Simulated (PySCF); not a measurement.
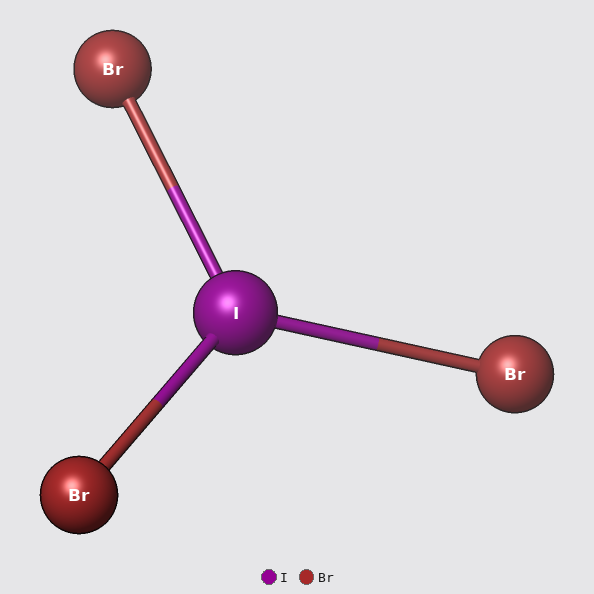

Ball-and-stick drawing of a structure.

Identify the structure.

It has 4 atoms: 1 iodine and 3 bromine (IBr3). The point group is D3h. All atoms lie on one plane. Coordination: 1 I trigonal planar.

More results for the same structure follow; atom numbers are the same in all pictures, views and colours differ. The computed structure is the end point of a PBE0/def2-SVP with core potentials optimisation.

### Geometry

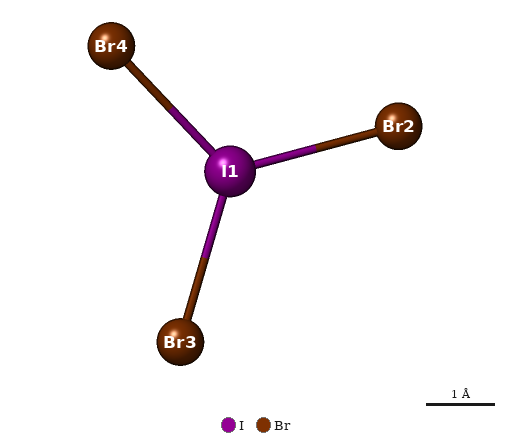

Atoms carry their numbers in the input.

What are the angles Br2–I1–Br3?

| angle | degrees |
| --- | --- |
| Br2–I1–Br3 | 120.0 |

### Electronic properties

Method: RKS-based PBE0, I def2-SVP with ECP28, Br def2-SVP; scalar-relativistic core potentials; density fitting (PySCF 2.14.0).

What does the calculation give?

- HOMO energy (Kohn–Sham orbital): −7.97 eV
- LUMO energy (Kohn–Sham orbital): −4.46 eV
- HOMO–LUMO gap: 3.51 eV
- mean static polarisability: 107.0 bohr³
- harmonic zero-point energy: 4.6 kJ/mol

The run warned: a mode under 25 cm-1 is near the numerical noise.

### Charges

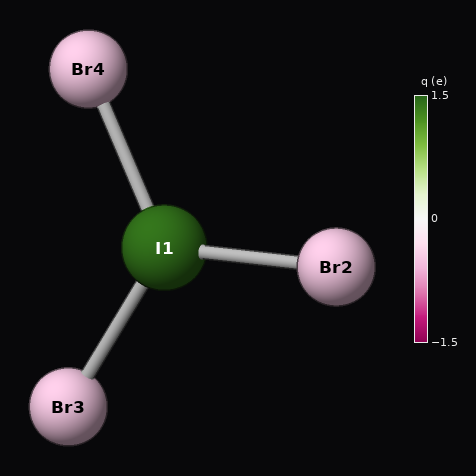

Atoms are coloured by their atomic polar tensor charges. Level of theory: RKS-based PBE0, I def2-SVP with ECP28, Br def2-SVP; scalar-relativistic core potentials; density fitting (PySCF 2.14.0).

List the atomic polar tensor charges.

```
atom  value (e)
  I1       1.40
 Br2      −0.47
 Br3      −0.47
 Br4      −0.47
```

The run warned: a mode under 25 cm-1 is near the numerical noise.

### Bond orders

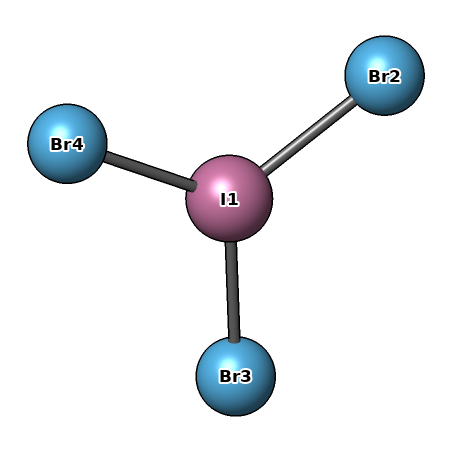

The thickness of each stick grows with its Mayer bond order. Level of theory: PBE0/def2-SVP, core potentials on I (PySCF 2.14.0). The run warned: a mode under 25 cm-1 is near the numerical noise.

List the Mayer bond orders of I1–Br2 (one bond of each equivalent set).

| bond | Mayer order | length (Å) |
| --- | --- | --- |
| I1–Br2 | 0.76 | 2.622 |

Its softest mode lies under 30 cm⁻¹, so another, bent or twisted shape can't be ruled out.

Time and hardware: the PySCF run behind this (4 atoms in its input) needed 28 s of wall time on 4 threads (processor not recorded).
